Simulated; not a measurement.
# HgTe: crystal structure

HgTe, cubic, space group Pm3̄m (No. 221), a = 3.808 Å. This is the relaxed structure, by PBE.

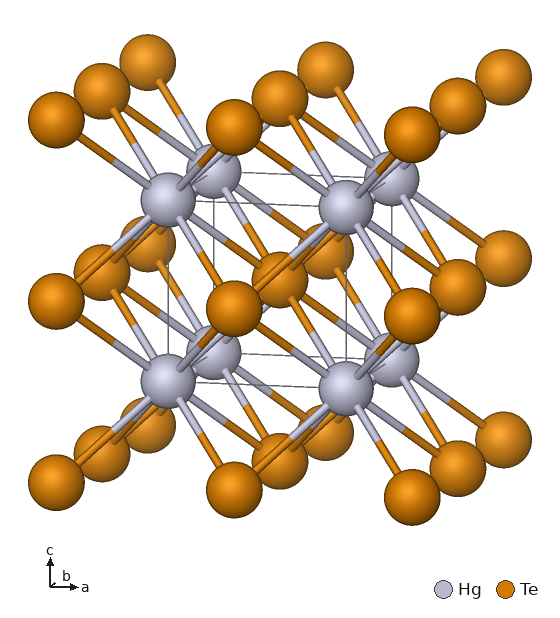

Thin lines mark the conventional cell. Atoms beyond the cell are drawn where they complete the neighbours of those inside.

**By how many Te atoms is Hg surrounded, and in which shape?** Eight Te, at the corners of a regular cube, 3.30 Å away.

**And seen from Te: to which atoms is it bound?** To eight Hg.

**Which formula do these two numbers give?** Each Hg has 8 bonds to Te and each Te has 8 to Hg, so there is 8/8 = 1 Te for each Hg: HgTe.

The structure was constructed for the calculation and doesn't come from an experiment.

The run (cell relaxation, PBE, HgTe, 2 atoms, k-mesh 12×12×12, cutoff 420 eV) took 15 s on 2 threads of Arm Neoverse V2, shared host.
